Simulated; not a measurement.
# Sc5W: one candidate of a structure search, part 2 of 3

Where does this trial cell of Sc5W go when cell and atoms are let free?

DFT PBE, scalar-relativistic, plane waves, PAW. The steps go on from the part before.

**3. A loose first relaxation**

input.yaml

```yaml
crystal:
  lattice:
    - [4.8614278, 0.0, 0.0]
    - [0.0, 4.8614278, 0.0]
    - [0.0, 0.0, 4.8614278]
  atoms:
    - { symbol: Sc, position: [0.0, 0.0, 0.0] }
    - { symbol: Sc, position: [0.74304985, 0.74304985, 0.74304985] }
    - { symbol: Sc, position: [0.25695015, 0.25695015, 0.74304985] }
    - { symbol: Sc, position: [0.25695015, 0.74304985, 0.25695015] }
    - { symbol: Sc, position: [0.74304985, 0.25695015, 0.25695015] }
    - { symbol: W, position: [0.5, 0.5, 0.5] }
basis:
  ecutwfc: 420
kpoints:
  mp_grid: { grid: [4, 4, 4] }
hamiltonian:
  xc: pbe
scf:
  occupations: { method: gaussian, width: 0.1 }
  lower_state_search: "off"
output:
  forces: true
  stress: true
  eigenvalues: true
relax:
  adjacent_minimum: "off"
  f_tol: 0.04
  max_steps: 70
  cell: { stress_tol: 0.4 }
```

Run with:

```console
$ dft run input.yaml --threads 1 --pin off --max-ram 2560MiB --backend cpu --events-out ev --progress --plain --runs-dir out
```

The log of the run:

```text
Warning: RAYON_NUM_THREADS=1 ignored (pool sized by the plan → 1); use --threads N
Engine: dft, aarch64-unknown-linux-gnu
Pseudopotentials: kind: paw
Pseudopotential: Sc, paw, valence charge 11, recommended cutoff 420 eV (normal), Sc.paw
Pseudopotential: W, paw, valence charge 14, recommended cutoff 420 eV (normal), W.paw
Functional definition: PBE
  parameter kappa = 0.804
  parameter beta = 0.06672455060314922
  exchange = pbe_x(kappa = kappa, mu = beta*pi^2/3)
  correlation = pbe_c(beta = beta)
Crystal: 6 atoms, lattice volume = 114.892 Å³
Basis set: ecut = 420 eV, 2205 PW (Γ), exchange–correlation on 72×72×72 points (8 copies of the dense FFT grid, shifted against one another)
Bands: 42, of which v1, the nominal top of the filled ones, is band 35 counted from 1 (34 counted from 0)
Symmetry: 24 space group operations
Space group: P-43m (ITA 215), of the structure as read, at distance tolerance 4.9e-5 Å
k-points: 10 of 64 (time reversal used)
Non-local potential: Sc, projectors of the file, l = 0: 3, l = 1: 2, l = 2: 3, l = 3: 1
Non-local potential: W, projectors of the file, l = 0: 3, l = 1: 2, l = 2: 2, l = 3: 1
PAW form: soft (Blöchl's): semilocal exchange-correlation on the pseudo side does not see the compensation charge
PAW one-centre angular grid: Sc, 590 points (default); XC on 64 Gauss nodes
PAW one-centre angular grid: W, 590 points (default); XC on 64 Gauss nodes
Initial density: superposition of atomic densities (neutral atoms: chi_scale 0, normalization atom), corrected by the library's trained network
Initial wavefunctions: pseudopotential atomic-orbital guess
Functional: x = pbe(κ = 0.804, μ = 0.2195149727645171), c = pbe(β = 0.06672455060314922)
SCF iter   1: F=—  HF=-21049.324553 eV  |F-HF|=—  |Δ(HF+E_count)|=         —  Δρ=2.03e-2  dr2=1.08e0  ethr=1.77e-3  ⟨swp⟩=6.1  Hψ=1490  notcnv=0
preconditioner: auto → Resta (q_TF=auto, 2.506 Å⁻¹)  ε∞=21.6  [insulator: Δε(μ)=0.106 eV  Ē_g=3.500 eV  σ=0.100 eV  W_gap=0.52  n_scr=26 (ndim 8)  ℏωp=15.9 eV  f_vac=0.000  D(μ)=2.76/eV (n_scr^D=18)  ε∞_Penn≈21.6]
SCF iter   2: F=—  HF=-21049.172596 eV  |F-HF|=—  |Δ(HF+E_count)|=   1.52e-1  Δρ=1.00e-2  dr2=1.04e-1  ethr=1.57e-3  ⟨swp⟩=2.2  Hψ=616  notcnv=0  defer=14
preconditioner: auto → Kerker (q_TF=auto, 2.506 Å⁻¹)  [metal: Δε(μ)=0.096 eV  Ē_g=3.475 eV  σ=0.100 eV  W_gap=0.47  n_scr=26 (ndim 8)  ℏωp=15.9 eV  f_vac=0.000  D(μ)=3.02/eV (n_scr^D=18)]
SCF iter   3: F=—  HF=-21049.152330 eV  |F-HF|=—  |Δ(HF+E_count)|=   2.03e-2  Δρ=4.52e-3  dr2=4.04e-2  ethr=1.51e-4  ⟨swp⟩=2.0  Hψ=604  notcnv=0  defer=14
SCF iter   4: F=—  HF=-21049.146041 eV  |F-HF|=—  |Δ(HF+E_count)|=   6.29e-3  Δρ=1.26e-3  dr2=2.68e-3  ethr=5.86e-5  ⟨swp⟩=2.0  Hψ=496  notcnv=0  defer=14
SCF iter   5: F=—  HF=-21049.145741 eV  |F-HF|=—  |Δ(HF+E_count)|=   3.00e-4  Δρ=3.09e-4  dr2=1.41e-4  ethr=3.88e-6  ⟨swp⟩=2.1  Hψ=508  notcnv=0  defer=14
SCF iter   6: F=—  HF=-21049.145733 eV  |F-HF|=—  |Δ(HF+E_count)|=   8.16e-6  Δρ=1.23e-4  dr2=2.08e-5  ethr=2.04e-7  ⟨swp⟩=2.0  Hψ=513  notcnv=0  defer=14
SCF iter   7: F=—  HF=-21049.145707 eV  |F-HF|=—  |Δ(HF+E_count)|=   2.57e-5  Δρ=3.58e-5  dr2=2.40e-6  ethr=3.01e-8  ⟨swp⟩=2.2  Hψ=576  notcnv=0  defer=14
SCF iter   8: F=—  HF=-21049.145707 eV  |F-HF|=—  |Δ(HF+E_count)|=   1.82e-7  Δρ=1.05e-5  dr2=2.27e-7  ethr=3.48e-9  ⟨swp⟩=2.0  Hψ=507  notcnv=0  defer=14
SCF iter   9: F=-21049.145707 eV  HF=-21049.145707 eV  |F-HF|=3.17e-10  |Δ(HF+E_count)|=   1.15e-9  Δρ=2.04e-6  dr2=3.93e-9  ethr=1.45e-10  ⟨swp⟩=9.8  Hψ=1521  notcnv=0
SCF 1 converged in 9 iterations: F = -21049.145707 eV  dr2 = 3.93e-9
relax step   1: F+E_penalty+E_count = -21049.14570701 eV  Δ(F+E_penalty+E_count) = +0.000e0 eV  max|allowed force component| = 2.473e0 eV/Å  Δτ_max = 0.0000 Å  P = +37.503 GPa  Ω = 114.892 Å³  (9 SCF iters, dr2 threshold 1.00e-7 eV, accepted)
Crystal: 6 atoms, lattice volume = 132.504 Å³
Basis set: ecut = 420 eV, 2553 PW (Γ), exchange–correlation on 72×72×72 points (8 copies of the dense FFT grid, shifted against one another)
Initial density: handed on by an earlier stage of this run
Initial wavefunctions: those handed on with the density
SCF iter   1: F=—  HF=-21053.094730 eV  |F-HF|=—  |Δ(HF+E_count)|=         —  Δρ=2.87e-2  dr2=3.34e0  ethr=3.10e-3  ⟨swp⟩=9.0  Hψ=1692  notcnv=0
preconditioner: auto → Kerker (q_TF=auto, 2.447 Å⁻¹)  [metal: Δε(μ)=0.087 eV  Ē_g=2.858 eV  σ=0.100 eV  W_gap=0.42  n_scr=26 (ndim 8)  ℏωp=14.8 eV  f_vac=0.000  D(μ)=5.73/eV (n_scr^D=56)]
SCF iter   2: F=—  HF=-21052.774732 eV  |F-HF|=—  |Δ(HF+E_count)|=   3.20e-1  Δρ=1.19e-2  dr2=5.05e-1  ethr=3.10e-3  ⟨swp⟩=2.0  Hψ=595  notcnv=0  defer=2
preconditioner: auto → Resta (q_TF=auto, 2.447 Å⁻¹)  ε∞=26.8  [insulator: Δε(μ)=0.141 eV  Ē_g=2.913 eV  σ=0.100 eV  W_gap=0.59  n_scr=26 (ndim 8)  ℏωp=14.8 eV  f_vac=0.000  D(μ)=4.44/eV (n_scr^D=26)  ε∞_Penn≈26.8]
SCF iter   3: F=—  HF=-21052.708860 eV  |F-HF|=—  |Δ(HF+E_count)|=   6.59e-2  Δρ=2.28e-3  dr2=1.01e-2  ethr=7.32e-4  ⟨swp⟩=2.2  Hψ=568  notcnv=0  defer=13
SCF iter   4: F=—  HF=-21052.707532 eV  |F-HF|=—  |Δ(HF+E_count)|=   1.33e-3  Δρ=6.94e-4  dr2=7.69e-4  ethr=1.47e-5  ⟨swp⟩=2.0  Hψ=508  notcnv=0  defer=13
SCF iter   5: F=—  HF=-21052.707479 eV  |F-HF|=—  |Δ(HF+E_count)|=   5.27e-5  Δρ=2.47e-4  dr2=9.90e-5  ethr=1.11e-6  ⟨swp⟩=2.9  Hψ=751  notcnv=0  defer=13
SCF iter   6: F=—  HF=-21052.707234 eV  |F-HF|=—  |Δ(HF+E_count)|=   2.45e-4  Δρ=5.44e-5  dr2=4.37e-6  ethr=1.43e-7  ⟨swp⟩=2.0  Hψ=518  notcnv=0  defer=13
SCF iter   7: F=-21052.707234 eV  HF=-21052.707234 eV  |F-HF|=5.67e-8  |Δ(HF+E_count)|=   4.84e-7  Δρ=1.06e-5  dr2=2.09e-7  ethr=8.70e-10  ⟨swp⟩=10.8  Hψ=1883  notcnv=0
SCF 2 converged in 7 iterations: F = -21052.707234 eV  dr2 = 2.09e-7
relax step   2: F+E_penalty+E_count = -21052.70723427 eV  Δ(F+E_penalty+E_count) = -3.562e0 eV  max|allowed force component| = 2.419e-1 eV/Å  Δτ_max = 0.0882 Å  P = +15.794 GPa  Ω = 132.504 Å³  energy of the carried Pulay correction = -4.166e-3 eV  (7 SCF iters, dr2 threshold 6.00e-7 eV, accepted)
Crystal: 6 atoms, lattice volume = 149.301 Å³
Basis set: ecut = 420 eV, 2945 PW (Γ), exchange–correlation on 72×72×72 points (8 copies of the dense FFT grid, shifted against one another)
iter 1 solved again at ethr=2.48e-3 eV; its pass at ethr=3.10e-3 eV (dr2=1.71e0 eV) is discarded
SCF iter   1: F=—  HF=-21054.042408 eV  |F-HF|=—  |Δ(HF+E_count)|=         —  Δρ=1.81e-2  dr2=1.76e0  ethr=2.48e-3  ⟨swp⟩=1.0  Hψ=2035  notcnv=0
preconditioner: auto → Kerker (q_TF=auto, 2.399 Å⁻¹)  [metal: Δε(μ)=0.028 eV  Ē_g=2.662 eV  σ=0.100 eV  W_gap=0.16  n_scr=32 (ndim 8)  ℏωp=13.9 eV  f_vac=0.000  D(μ)=5.29/eV (n_scr^D=32)]
SCF iter   2: F=—  HF=-21053.853084 eV  |F-HF|=—  |Δ(HF+E_count)|=   1.89e-1  Δρ=6.77e-3  dr2=2.60e-1  ethr=2.48e-3  ⟨swp⟩=2.0  Hψ=535  notcnv=0
preconditioner: auto → Resta (q_TF=auto, 2.399 Å⁻¹)  ε∞=28.6  [insulator: Δε(μ)=0.133 eV  Ē_g=2.649 eV  σ=0.100 eV  W_gap=0.54  n_scr=32 (ndim 8)  ℏωp=13.9 eV  f_vac=0.000  D(μ)=5.09/eV (n_scr^D=32)  ε∞_Penn≈28.6]
SCF iter   3: F=—  HF=-21053.815459 eV  |F-HF|=—  |Δ(HF+E_count)|=   3.76e-2  Δρ=2.21e-3  dr2=1.35e-2  ethr=3.77e-4  ⟨swp⟩=2.2  Hψ=581  notcnv=0  defer=2
SCF iter   4: F=—  HF=-21053.813787 eV  |F-HF|=—  |Δ(HF+E_count)|=   1.67e-3  Δρ=8.86e-4  dr2=2.97e-3  ethr=1.95e-5  ⟨swp⟩=2.0  Hψ=540  notcnv=0  defer=2
SCF iter   5: F=—  HF=-21053.813460 eV  |F-HF|=—  |Δ(HF+E_count)|=   3.27e-4  Δρ=3.20e-4  dr2=2.56e-4  ethr=4.30e-6  ⟨swp⟩=2.0  Hψ=505  notcnv=0  defer=2
SCF iter   6: F=—  HF=-21053.813360 eV  |F-HF|=—  |Δ(HF+E_count)|=   9.94e-5  Δρ=1.15e-4  dr2=5.41e-5  ethr=3.71e-7  ⟨swp⟩=2.0  Hψ=519  notcnv=0  defer=2
SCF iter   7: F=—  HF=-21053.813357 eV  |F-HF|=—  |Δ(HF+E_count)|=   3.31e-6  Δρ=2.02e-5  dr2=1.28e-6  ethr=7.84e-8  ⟨swp⟩=2.0  Hψ=495  notcnv=0  defer=2
SCF iter   8: F=-21053.813357 eV  HF=-21053.813357 eV  |F-HF|=1.61e-7  |Δ(HF+E_count)|=   4.11e-8  Δρ=7.32e-6  dr2=2.04e-7  ethr=8.70e-10  ⟨swp⟩=7.5  Hψ=1656  notcnv=0
SCF 3 converged in 8 iterations: F = -21053.813357 eV  dr2 = 2.04e-7
relax step   3: F+E_penalty+E_count = -21053.81335688 eV  Δ(F+E_penalty+E_count) = -1.106e0 eV  max|allowed force component| = 2.307e-1 eV/Å  Δτ_max = 0.0085 Å  P = +6.220 GPa  Ω = 149.301 Å³  energy of the carried Pulay correction = -7.361e-3 eV  (8 SCF iters, dr2 threshold 6.00e-7 eV, accepted)
[... 13 lines left out ...]
relax step   4: F+E_penalty+E_count = -21054.23813193 eV  Δ(F+E_penalty+E_count) = -4.248e-1 eV  max|allowed force component| = 2.624e-1 eV/Å  Δτ_max = 0.0336 Å  P = +1.789 GPa  Ω = 164.760 Å³  energy of the carried Pulay correction = -9.813e-3 eV  (9 SCF iters, dr2 threshold 6.00e-7 eV, accepted)
[... 13 lines left out ...]
relax step   5: F+E_penalty+E_count = -21054.39287013 eV  Δ(F+E_penalty+E_count) = -1.547e-1 eV  max|allowed force component| = 4.262e-2 eV/Å  Δτ_max = 0.0801 Å  P = +0.364 GPa  Ω = 178.271 Å³  energy of the carried Pulay correction = -1.166e-2 eV  (9 SCF iters, dr2 threshold 6.00e-7 eV, accepted)
[... 11 lines left out ...]
relax step   6: F+E_penalty+E_count = -21054.39416351 eV  Δ(F+E_penalty+E_count) = -1.293e-3 eV  max|allowed force component| = 1.178e-2 eV/Å  Δτ_max = 0.0024 Å  P = -0.135 GPa  Ω = 179.992 Å³  energy of the carried Pulay correction = -1.188e-2 eV  (6 SCF iters, dr2 threshold 1.14e-7 eV, accepted)
[... 11 lines left out ...]
relax step   7: F+E_penalty+E_count = -21054.47422971 eV  Δ(F+E_penalty+E_count) = -8.007e-2 eV  max|allowed force component| = 1.590e-2 eV/Å  Δτ_max = 0.0000 Å  P = +0.774 GPa  Ω = 179.992 Å³  stress off target by 7.74e-1 GPa  SCF on the basis re-selected at this cell (its energy is not comparable with the rows above)  (6 SCF iters)
[... 13 lines left out ...]
relax step   8: F+E_penalty+E_count = -21054.49043680 eV  Δ(F+E_penalty+E_count) = -1.621e-2 eV  max|allowed force component| = 1.855e-3 eV/Å  Δτ_max = 0.0159 Å  P = +0.290 GPa  Ω = 184.867 Å³  energy of the carried Pulay correction = -7.382e-4 eV  (7 SCF iters, dr2 threshold 6.00e-7 eV, accepted)
iter 1 solved again at ethr=2.13e-6 eV; its pass at ethr=3.10e-3 eV (dr2=1.47e-3 eV) is discarded
SCF iter   1: F=—  HF=-21054.490986 eV  |F-HF|=—  |Δ(HF+E_count)|=         —  Δρ=6.08e-5  dr2=5.50e-7  ethr=2.13e-6  ⟨swp⟩=3.3  Hψ=2510  notcnv=0
eigensolver tolerance schedule: the retry pair's looser diagonalisation over-reported the residual by 2667.73 of it (diagonalisation noise at an unbounded share of the residual, at the tolerance the schedule requests for it); recorded, not acted on — ethr = c·dr2/N_el stays at c = 1.0e-1
preconditioner: auto → Kerker (q_TF=auto, 2.315 Å⁻¹)  [metal: Δε(μ)=0.026 eV  Ē_g=2.300 eV  σ=0.100 eV  W_gap=0.14  n_scr=32 (ndim 8)  ℏωp=12.5 eV  f_vac=0.000  D(μ)=14.71/eV (n_scr^D=170)]
SCF iter   2: F=—  HF=-21054.491151 eV  |F-HF|=—  |Δ(HF+E_count)|=   1.64e-4  Δρ=3.15e-5  dr2=1.78e-7  ethr=7.97e-10  ⟨swp⟩=3.0  Hψ=822  notcnv=0
SCF iter   3: F=—  HF=-21054.491160 eV  |F-HF|=—  |Δ(HF+E_count)|=   9.18e-6  Δρ=3.74e-6  dr2=3.75e-8  ethr=2.58e-10  ⟨swp⟩=3.0  Hψ=793  notcnv=0
SCF iter   4: F=—  HF=-21054.491160 eV  |F-HF|=—  |Δ(HF+E_count)|=   3.00e-9  Δρ=1.34e-6  dr2=5.17e-9  ethr=5.43e-11  ⟨swp⟩=2.0  Hψ=514  notcnv=0
iter 5 did not close the SCF: its close was put off for the readings that it lacked (scf_convergence_deferred on its scf_iter line)
SCF iter   5: F=-21054.491160 eV  HF=-21054.491160 eV  |F-HF|=3.97e-10  |Δ(HF+E_count)|=   5.23e-9  Δρ=5.05e-7  dr2=9.07e-10  ethr=7.49e-12  ⟨swp⟩=2.2  Hψ=509  notcnv=0
SCF iter   6: F=-21054.491160 eV  HF=-21054.491160 eV  |F-HF|=8.00e-11  |Δ(HF+E_count)|=  3.64e-12  Δρ=1.92e-7  dr2=1.35e-10  ethr=1.31e-12  ⟨swp⟩=3.3  Hψ=1291  notcnv=0
SCF 9 converged in 6 iterations: F = -21054.491160 eV  dr2 = 1.35e-10
relax step   9: F+E_penalty+E_count = -21054.49115969 eV  Δ(F+E_penalty+E_count) = -7.229e-4 eV  max|allowed force component| = 1.920e-3 eV/Å  Δτ_max = 0.0000 Å  P = +0.290 GPa  Ω = 184.867 Å³  stress off target by 2.90e-1 GPa  SCF on the basis re-selected at this cell (its energy is not comparable with the rows above)  (6 SCF iters)
basis re-selected at this cell: Δ(F+E_penalty+E_count) = -7.229e-4 eV, ΔP = -0.001 GPa vs the last step (what re-selecting the basis moved, of the pressure what is left beyond the Pulay correction that the steps carried, after the strain that the cell walked since its last selection, with what the two solves' SCF thresholds leave and, on support functions, any second-order correction that the steps lacked; it is no measure of the basis error at this ecutwfc). This SCF's stress stands 2.90e-1 GPa from its target on what of the cell is left free (relax.cell.stress_tol is 4.00e-1 GPa) and its largest allowed force component is 1.92e-3 eV/Å (relax.f_tol is 4.00e-2 eV/Å): within both
SCF converged after 6 iterations
Free energy (F): -21054.491160 eV
Harris-Foulkes:  -21054.491160 eV  (|F-HF|=8.00e-11)
Internal energy: -21054.417627 eV  (E = F + TS)
E sigma→0 (E₀):  -21054.454393 eV
Entropy (-TS):   -0.073533 eV (-12.255 meV/atom)
Fermi energy:    7.167618 eV
--- Per-component energies (eV) ---
  E_band       = -1237.139484
  E_kinetic    = 1762.294925
  E_local      = -6871.672200  (includes V_loc(G=0)·N_el)
  E_nonlocal   = 439.525951
  E_hartree    = 2514.581576
  E_xc         = -783.277596
  E_vxc        = -877.767457  (∫ρ·V_xc dr)
  E_paw        = -13348.796317  (= ΣΔE_a)
  E_vpaw       = -718.683924  (= ΣTr[D̂ρ^β])
  E_aug_tail   = -0.000022  (compensation charges beyond the density's cutoff)
  E_ewald      = -4767.073945
  E_smearing   = -0.073533  (= −TS)
  E_closure    = 0.000000  (closes the sum)
  Σ components = -21054.491160   (vs F -21054.491160, Δ=0.00e0)
--- Forces (eV/Å), atoms counted from 1 ---
  atom   1  Sc    -0.00000000     0.00000000     0.00000000
  atom   2  Sc     0.00192029     0.00192029     0.00192029
  atom   3  Sc    -0.00192029    -0.00192029     0.00192029
  atom   4  Sc    -0.00192029     0.00192029    -0.00192029
  atom   5  Sc     0.00192029    -0.00192029    -0.00192029
  atom   6  W      0.00000000    -0.00000000    -0.00000000
  max |Σ_I F_I| component: 2.59e-17 eV/Å
--- Stress (GPa, compression-positive) ---
        0.289580       0.000000       0.000000
        0.000000       0.289580       0.000000
        0.000000      -0.000000       0.289580
  P = ⅓ Tr σ = 0.2896 GPa (2.896 kbar)
--- Band table (eV; the first three rows and the last of 10) ---
  k-point 0: bands = ["-65.4193", "-42.3414", "-42.3164", "-42.3164", "-42.3164", "-41.7582", "-29.9272", "-29.9272", "-29.9272", "-21.2123", "-21.2123", "-21.2123", "-21.0325", "-21.0325", "-21.0031", "-21.0031", "-21.0031", "-21.0002", "-20.9955", "-20.9955", "-20.9955", "-20.2244", "-20.2244", "-20.2244", "2.8070", "5.3899", "5.3899", "5.5146", "5.5146", "5.5146", "6.6990", "6.6990", "7.0445", "7.2813", "7.2813", "7.2813", "7.8164", "8.6543", "8.6543", "8.7720", "8.7720", "8.7720"]
  k-point 1: bands = ["-65.4193", "-42.3462", "-42.3164", "-42.3164", "-42.3112", "-41.7586", "-29.9272", "-29.9272", "-29.9271", "-21.2576", "-21.2171", "-21.2171", "-21.0288", "-21.0264", "-21.0068", "-21.0020", "-21.0020", "-21.0008", "-20.9904", "-20.9904", "-20.9389", "-20.2416", "-20.2257", "-20.2257", "3.1388", "5.3765", "5.4169", "5.5655", "5.6391", "5.6391", "5.9337", "6.6082", "6.8544", "7.1302", "7.1302", "7.1838", "8.0820", "8.3494", "8.7128", "8.7290", "8.7290", "8.9466"]
  k-point 2: bands = ["-65.4193", "-42.3499", "-42.3164", "-42.3164", "-42.3072", "-41.7589", "-29.9272", "-29.9272", "-29.9271", "-21.2902", "-21.2217", "-21.2217", "-21.0229", "-21.0144", "-21.0129", "-21.0127", "-21.0016", "-21.0016", "-20.9848", "-20.9848", "-20.8882", "-20.2602", "-20.2271", "-20.2271", "3.8737", "4.3977", "5.4466", "5.7152", "5.7901", "5.7901", "5.8872", "6.5202", "6.7495", "6.9742", "6.9742", "7.1963", "7.9105", "8.0507", "8.6287", "8.6287", "8.8222", "9.0775"]
  k-point 9: bands = ["-65.4193", "-42.3383", "-42.3174", "-42.3174", "-42.3174", "-41.7582", "-29.9273", "-29.9273", "-29.9273", "-21.2146", "-21.2146", "-21.2146", "-21.0239", "-21.0239", "-21.0239", "-21.0022", "-21.0004", "-21.0004", "-20.9937", "-20.9937", "-20.9937", "-20.2242", "-20.2242", "-20.2242", "5.0304", "5.6639", "5.6639", "5.8571", "5.8571", "5.8571", "6.1469", "6.1469", "6.1469", "6.5465", "6.7644", "6.7644", "6.7644", "8.3810", "8.3810", "8.5505", "8.5505", "8.5505"]
--- Relaxed structure (7 steps of the walk, 7 accepted, 2 SCFs on fresh bases) ---
  F+E_penalty+E_count = -21054.49115969 eV   max|allowed force component| = 1.920e-3 eV/Å   (the final SCF, on the basis selected at the relaxed cell)
  cell:  # Å, volume = 184.8669 Å³
    - [5.696652830771917, -1.1555579666323412e-33, -3.338274443954165e-33]
    - [-3.723464559148656e-33, 5.696652830771917, -1.2325947517761264e-32]
    - [-1.7975270378919713e-33, -6.676549563672968e-33, 5.696652830771917]
  atoms:
    - { symbol: Sc, position: [1.8956814428318338e-18, -8.920853848620297e-20, -7.136683078896314e-19] }
    - { symbol: Sc, position: [0.7394273057516833, 0.7394273057516833, 0.7394273057516833] }
    - { symbol: Sc, position: [0.2605726942483167, 0.2605726942483167, 0.7394273057516833] }
    - { symbol: Sc, position: [0.2605726942483167, 0.7394273057516833, 0.2605726942483167] }
    - { symbol: Sc, position: [0.7394273057516833, 0.2605726942483167, 0.2605726942483167] }
    - { symbol: W, position: [0.49999999999999994, 0.49999999999999994, 0.49999999999999994] }
```

Run time: 49 s. Hardware: 1 thread of Arm Neoverse V2, shared host; peak memory 0.4 GiB.

Step by step:

```csv
step,E - E(step 1) (eV/cell),largest force component (eV/Å),pressure (GPa),volume (Å³)
1,0.0000,2.4733,37.50,114.89
2,-3.5615,0.2419,15.79,132.50
3,-4.6676,0.2307,6.22,149.30
4,-5.0924,0.2624,1.79,164.76
5,-5.2472,0.0426,0.36,178.27
6,-5.2485,0.0118,-0.13,179.99
7,-5.3285,0.0159,0.77,179.99
8,-5.3447,0.0019,0.29,184.87
9,-5.3455,0.0019,0.29,184.87
```

Step 1 is the start. Steps 7, 9 each repeat the geometry before them on a plane-wave basis chosen anew, so the energy can jump there without any move.

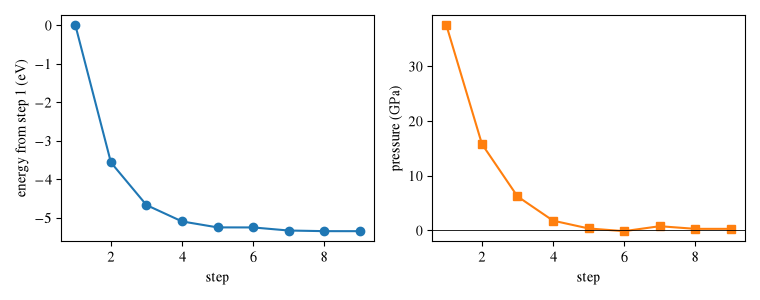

Energy and pressure along the relaxation.

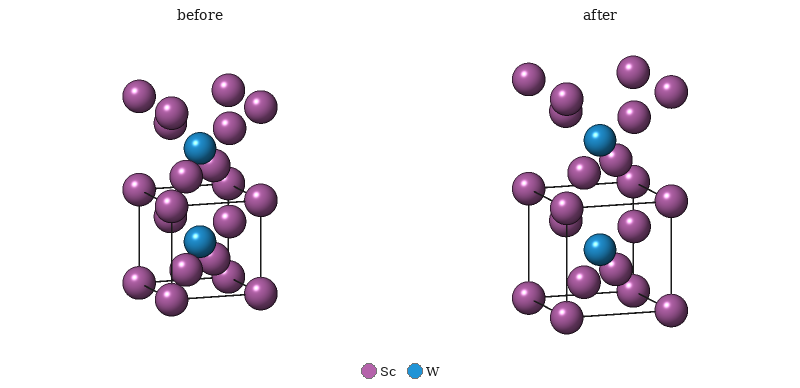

The structure before (left) and after (right) the relaxation, drawn at the same scale.

|  | before | after | change |
| --- | --- | --- | --- |
| a (Å) | 4.861 | 5.697 | +17.2 % |
| b (Å) | 4.861 | 5.697 | +17.2 % |
| c (Å) | 4.861 | 5.697 | +17.2 % |
| volume (Å³/atom) | 19.15 | 30.81 | +60.9 % |
| shortest distance (Å) | 2.047 | 2.362 | +15.4 % |
| space group (0.01 Å) | P-43m | P-43m | same |

Forces and stress were held to the start's 24 operations: a distortion of lower symmetry was not tested.

[end of part 2 of 3]
